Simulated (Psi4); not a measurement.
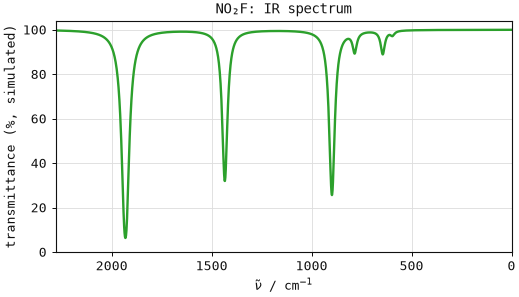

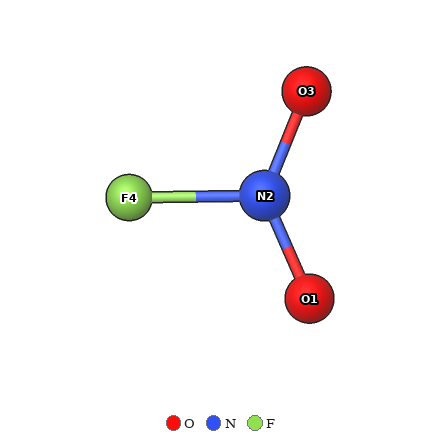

Infrared spectrum of NO₂F (nitryl fluoride), SMILES O=[N+]([O-])F. Unscaled harmonic wavenumbers and double-harmonic intensities, ωB97X-D/6-31G(d) (dispersion in the functional's name), Psi4 1.11, at a geometry relaxed at this level, isolated molecule. Lorentzian lines of 24 cm⁻¹ full width. Close modes add up in the curve.

Which lines are the most intense?

1931.7 cm⁻¹ (479.9 km/mol), 898.4 cm⁻¹ (236.3 km/mol) and 1434.3 cm⁻¹ (198.2 km/mol).

List the modes.

| cm⁻¹ | km/mol |
| --- | --- |
| 595.3 | 3.5 |
| 644.1 | 19.6 |
| 784.7 | 16.9 |
| 898.4 | 236.3 |
| 1434.3 | 198.2 |
| 1931.7 | 479.9 |

Note: double-zeta basis.

The Psi4 run behind this (4 atoms in its input) took 1.7 min (wall time) on one thread of Intel Xeon at 2.7 GHz. Launch command: `psi4 job.inp job.out -n 1`. The host was shared, so the time is rough.
